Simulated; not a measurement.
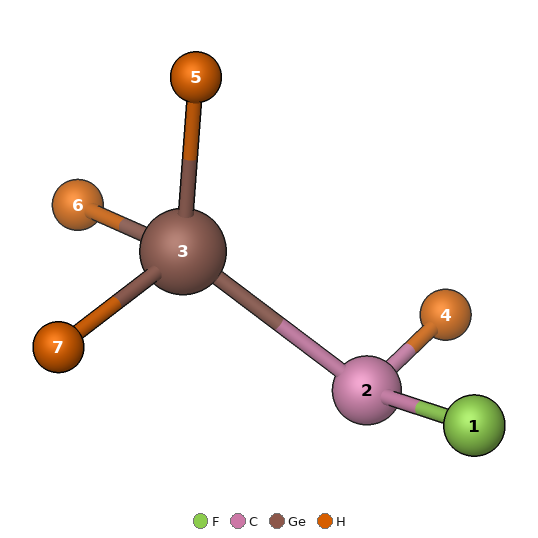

Atoms carry their numbers in the input. State: charge −1, singlet. Computed geometry: PBE0-D4/def2-TZVPD optimisation. No frequency run is at hand to confirm it as a minimum.

List the bonds and their lengths.

```
  bond  length (Å)
 F1–C2       1.454
C2–Ge3       1.929
 C2–H4       1.106
Ge3–H5       1.605
Ge3–H6       1.564
Ge3–H7       1.566
```

The PBE0-D4/def2-TZVPD run behind this (7 atoms in its input) took 43 s on 2 threads of Intel Xeon Platinum 8259CL. The host was shared, and the program was a development build.
